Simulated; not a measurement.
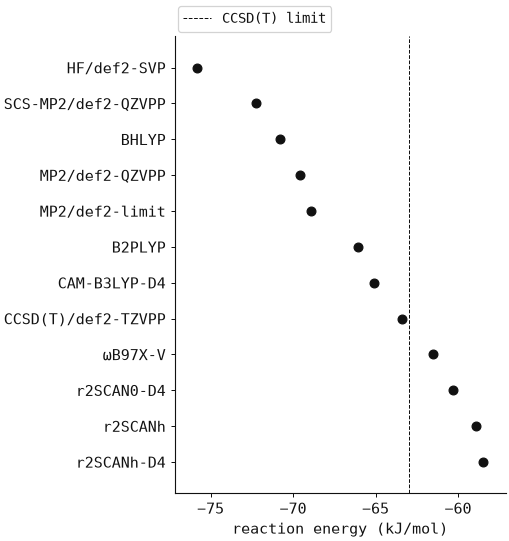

Electronic reaction energy of CH₆BClSi (CB([SiH3])Cl) + BNH₂F₂ (NB(F)F) → BSiNH₄F₂ (FB(F)N[SiH3]) + CH₄BCl (CBCl) (SMILES in brackets) at several levels (functionals in def2-TZVPP unless a basis is named), isolated molecules at PBE0-D4 triple-zeta geometries, minima by their frequencies, no zero-point or thermal terms. The line is frozen-core CCSD(T) at the basis limit (MP2 extrapolated from triple and quadruple zeta, plus CCSD(T) less MP2 in a smaller set). B2PLYP holds a correlation term that converges slowly with the basis, so part of the distance to the limit is basis error. No dispersion term is added to BHLYP, B2PLYP and r2SCANh. The distance of HF/def2-SVP, SCS-MP2/def2-QZVPP, MP2/def2-QZVPP and CCSD(T)/def2-TZVPP to the limit includes basis error.

**What range do the values span, the line included?**

From −75.8 kJ/mol (HF/def2-SVP) to −58.5 kJ/mol (r2SCANh-D4).

**Give the values.**

```
             level  kJ/mol  less CCSD(T) limit
       HF/def2-SVP   −75.8               −12.8
SCS-MP2/def2-QZVPP   −72.2                −9.3
             BHLYP   −70.8                −7.8
    MP2/def2-QZVPP   −69.6                −6.6
    MP2/def2-limit   −68.9                −6.0
            B2PLYP   −66.1                −3.1
      CAM-B3LYP-D4   −65.1                −2.1
CCSD(T)/def2-TZVPP   −63.4                −0.4
           ωB97X-V   −61.5                 1.4
        r2SCAN0-D4   −60.3                 2.7
           r2SCANh   −58.9                 4.1
        r2SCANh-D4   −58.5                 4.5
     CCSD(T) limit   −63.0                 0.0
```

Caveats: one conformer of each flexible molecule.
